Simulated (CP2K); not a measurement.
# C3H2F4 (SMILES F/C=C/C(F)(F)F): GFN1-xTB

What is the energy change on altering one bond length of C3H2F4 at GFN1-xTB? 

The calculation is run with CP2K 2026.2.

2 further runs of the same task are left out: 2 set aside as unsound or not needed.

### 1 Starting point

The species is C3H2F4 (9 atoms), meant as a singlet with charge 0. SMILES: `F/C=C/C(F)(F)F`. Geometry: relaxed at PBE0-D4/def2-TZVP.

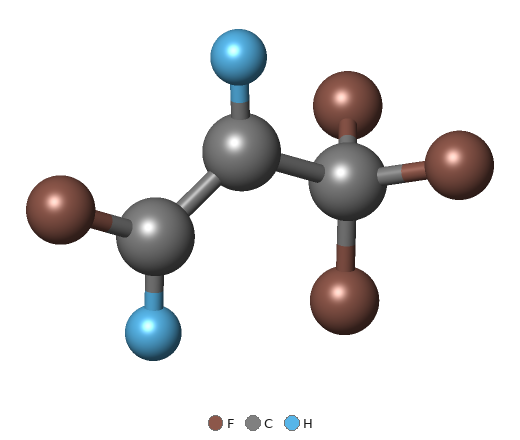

The structure, seen from a chosen angle (fluorine brown, carbon grey, hydrogen blue).

### 2 The energy at GFN1-xTB

The input, molecule.inp:

```
&GLOBAL
  PROJECT molecule
  RUN_TYPE ENERGY
  PRINT_LEVEL MEDIUM
&END GLOBAL

&FORCE_EVAL
  METHOD Quickstep
  &DFT
    ! Quickstep
    &QS
      METHOD XTB
      EPS_DEFAULT 1.0E-10
      &XTB
        GFN_TYPE 1
        CHECK_ATOMIC_CHARGES F
      &END XTB
    &END QS
    ! cluster boundary conditions
    &POISSON
      PERIODIC NONE
      POISSON_SOLVER ANALYTIC
    &END POISSON
    &SCF
      SCF_GUESS ATOMIC
      EPS_SCF 1.0E-07
      MAX_SCF 100
      ADDED_MOS 2
      &DIAGONALIZATION
        ALGORITHM STANDARD
      &END DIAGONALIZATION
      &MIXING
        METHOD BROYDEN_MIXING
        ALPHA 0.3
        NBUFFER 8
      &END MIXING
      &SMEAR ON
        METHOD FERMI_DIRAC
        ELECTRONIC_TEMPERATURE [K] 300
      &END SMEAR
    &END SCF
    &PRINT
      &MOMENTS
        PERIODIC F
        REFERENCE COM
        MAX_MOMENT 1
      &END MOMENTS
      &MO ON
        ENERGIES T
        OCCUPATION_NUMBERS T
        NDIGITS 6
        &EACH
          QS_SCF 0
        &END EACH
        ADD_LAST NUMERIC
      &END MO
      &HIRSHFELD OFF
      &END HIRSHFELD
    &END PRINT
  &END DFT
  ! structure
  &SUBSYS
    &CELL
      ABC 12.7 14.2 13
      PERIODIC NONE
    &END CELL
    &COORD
      F      0.590290    -2.058840     1.419150
      C      0.552520    -1.156780     0.448730
      C     -0.245360    -0.108770     0.511630
      C     -0.289000     0.902920    -0.574830
      F     -1.519290     1.000270    -1.099280
      F      0.030820     2.122030    -0.117010
      F      0.551000     0.620850    -1.578300
      H      1.230340    -1.380110    -0.366320
      H     -0.901340     0.058430     1.356220
    &END COORD
    &TOPOLOGY
      &CENTER_COORDINATES
      &END CENTER_COORDINATES
    &END TOPOLOGY
  &END SUBSYS
&END FORCE_EVAL
```

Command:

```sh
OMP_NUM_THREADS=1 cp2k.psmp -i molecule.inp > molecule.out 2>&1
```

What it wrote:

```text
CP2K| version string:                                       CP2K version 2026.2
[...]
 GLOBAL| Method name                                                        CP2K
[...]
 GLOBAL| Run type                                                         ENERGY
[...]
                             - Atoms:                                          9
[...]
                             - Spherical basis functions:                     32
[...]
 Number of electrons:                                                         42
[...]
     1 NoMix/Diag. 0.30E+00    0.0     1.15700311       -27.6532909486 -2.77E+01
[...]
    58 Broy./Diag. 0.30E+00    0.0     0.00000003       -27.9697067070 -1.35E-06
  *** SCF run converged in    58 steps ***
[...]
  Fermi energy:                                                -0.33241405548303
[...]
 TB_DIPOLE| Moment [Debye]          0.35384048      -1.16890878       0.77644793
 TB_DIPOLE| Derivative [a.u.]       0.00000000       0.00000000       0.00000000
[...]
 ENERGY| Total FORCE_EVAL ( QS ) energy [hartree]            -27.969706706998256
[...]
```

Wall time 0.4 s (1 thread of Arm Neoverse V1, shared host).

### 3 The distorted shape at the same level

The input, qs.inp:

```
&GLOBAL
   PROJECT qs
   RUN_TYPE ENERGY
   PRINT_LEVEL MEDIUM
&END GLOBAL

&FORCE_EVAL
   METHOD QS
   &DFT
      CHARGE 0
      MULTIPLICITY 1
      &QS
         METHOD XTB
         EPS_DEFAULT 1.0E-10
         &XTB
            GFN_TYPE 1
            CHECK_ATOMIC_CHARGES F
         &END XTB
      &END QS
      ! no periodic images
      &POISSON
         PERIODIC NONE
         POISSON_SOLVER ANALYTIC
      &END POISSON
      ! self-consistent field
      &SCF
         SCF_GUESS ATOMIC
         EPS_SCF 1.0E-07
         MAX_SCF 100
         ADDED_MOS 2
         &DIAGONALIZATION
            ALGORITHM STANDARD
         &END DIAGONALIZATION
         &MIXING
            METHOD BROYDEN_MIXING
            ALPHA 0.3
            NBUFFER 8
         &END MIXING
         &SMEAR ON
            METHOD FERMI_DIRAC
            ELECTRONIC_TEMPERATURE [K] 300
         &END SMEAR
      &END SCF
      &PRINT
         &MOMENTS
            PERIODIC F
            REFERENCE COM
            MAX_MOMENT 1
         &END MOMENTS
         &MO ON
            ENERGIES T
            OCCUPATION_NUMBERS T
            NDIGITS 6
            &EACH
               QS_SCF 0
            &END EACH
            ADD_LAST NUMERIC
         &END MO
         &HIRSHFELD OFF
         &END HIRSHFELD
      &END PRINT
   &END DFT
   ! structure
   &SUBSYS
      &CELL
         ABC [angstrom] 13.1 14.2 13
         PERIODIC NONE
      &END CELL
      &COORD
         F      0.251385    -1.947177     1.826669
         C      0.213615    -1.045117     0.856249
         C     -0.584265     0.002893     0.919149
         C     -0.627905     1.014583    -0.167311
         F     -1.858195     1.111933    -0.691761
         F     -0.308085     2.233693     0.290509
         F      0.212095     0.732513    -1.170781
         H      1.230340    -1.380110    -0.366320
         H     -1.240245     0.170093     1.763739
      &END COORD
      &TOPOLOGY
         &CENTER_COORDINATES
         &END CENTER_COORDINATES
      &END TOPOLOGY
   &END SUBSYS
&END FORCE_EVAL
```

Command:

```sh
OMP_NUM_THREADS=1 cp2k.psmp qs.inp > qs.out
```

What it wrote:

```text
CP2K| version string:                                       CP2K version 2026.2
[...]
 GLOBAL| Method name                                                        CP2K
[...]
 GLOBAL| Run type                                                         ENERGY
[...]
                             - Atoms:                                          9
[...]
                             - Spherical basis functions:                     32
[...]
 Number of electrons:                                                         42
[...]
     1 NoMix/Diag. 0.30E+00    0.0     1.15654657       -27.5694822998 -2.76E+01
[...]
    54 Broy./Diag. 0.30E+00    0.0     0.00000006       -27.8939489976  1.09E-08
  *** SCF run converged in    54 steps ***
[...]
  Fermi energy:                                                -0.32886515319166
[...]
 TB_DIPOLE| Moment [Debye]          0.35576757      -1.21582005       0.82697433
 TB_DIPOLE| Derivative [a.u.]       0.00000000       0.00000000       0.00000000
[...]
 ENERGY| Total FORCE_EVAL ( QS ) energy [hartree]            -27.893948997621862
[...]
```

It took 0.4 s on 1 thread of Arm Neoverse V1, shared host.

### 4 Results

At GFN1-xTB:

```
                                                         quantity         value
                                        first shape: total energy  -27.96971 Eh
           first shape: dipole moment (from atomic charges alone)        1.45 D
                                         first shape: HOMO energy     -13.47 eV
                                         first shape: LUMO energy      -8.17 eV
                                       first shape: HOMO–LUMO gap       5.30 eV
                                   first shape: dispersion energy  -6.14 kJ/mol
                                    distorted shape: total energy  -27.89395 Eh
       distorted shape: dipole moment (from atomic charges alone)        1.51 D
                                     distorted shape: HOMO energy     -13.42 eV
                                     distorted shape: LUMO energy      -8.07 eV
                                   distorted shape: HOMO–LUMO gap       5.35 eV
                               distorted shape: dispersion energy  -6.63 kJ/mol
energy change with the C2–H8 bond stretched from 1.083 to 1.625 Å      2.061 eV
```

**Reading.** One bond (distorted shape) is far stretched, which a spin-restricted single reference describes badly. With the C2–H8 bond stretched from 1.083 to 1.625 Å the energy rises by 2.06 eV (199 kJ/mol). The first shape isn't relaxed at this level, so the change isn't measured from a minimum. A restricted reference can't describe the breaking bond well at this length. The dipole (first shape) comes from point charges on the atoms alone, without atomic dipoles, so it is partial. The dipole (distorted shape) comes from point charges on the atoms alone, without atomic dipoles, so it is partial.
